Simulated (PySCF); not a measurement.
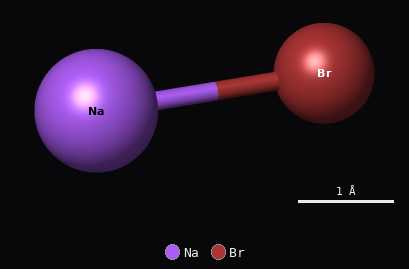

Figure 1. The structure as given in the input (ball-and-stick view, seen at a tilt). Sticks mark near contacts. Bond lengths as drawn: Br–Na 2.51 Å.

**Run report: NaBr, single-point calculation**

System: NaBr, SMILES [Na][Br].
Method: PBE/cc-pVTZ, RKS (PySCF 2.14.0).

The geometry comes from this level: PBE0-D4/def2-TZVP.

**Input file (job.py)**
```python
from pyscf import gto, dft

mol = gto.M(
    atom='''
Na     2.016546    -0.716924     1.015463
Br    -2.016546     0.716924    -1.015463
''',
    unit='bohr',
    basis='cc-pvtz',
    max_memory=1860,
    verbose=3,
)

ks = dft.RKS(mol)
ks.xc = 'pbe'
ks.grids.level = 5
ks.conv_tol = 1e-10
ks.kernel()
if not ks.converged:
    ks = ks.newton().run(ks.mo_coeff, ks.mo_occ)

e_tot = ks.e_tot
print('E = %.10f Eh' % e_tot)
```

Launched with:
```bash
OMP_NUM_THREADS=1 python job.py
```

**The program's output**
```
converged SCF energy = -2736.06806363387
E = -2736.0680636339 Eh
```

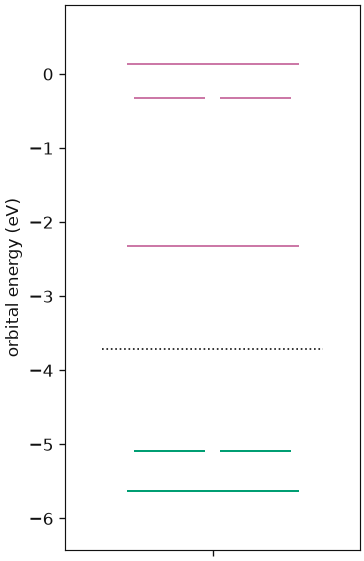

Figure 2. Orbital energies near the frontier; the dotted line parts filled from empty levels, and levels within 0.02 eV of each other stand side by side. Highest filled −5.09 eV, lowest empty −2.32 eV, 2.77 eV apart.

**Results in brief**

| quantity | value |
| --- | --- |
| outcome | converged |
| total energy | −2736.068064 hartree |
| basis functions | 77 |
| HOMO | −5.09 eV |
| LUMO | −2.32 eV |
| dipole moment | 8.49 D |
| hardware | 1 thread of Arm Neoverse V1, 24 GiB of memory available, shared host |
| wall time | 6.6 s |
| peak memory | 0.35 GiB |
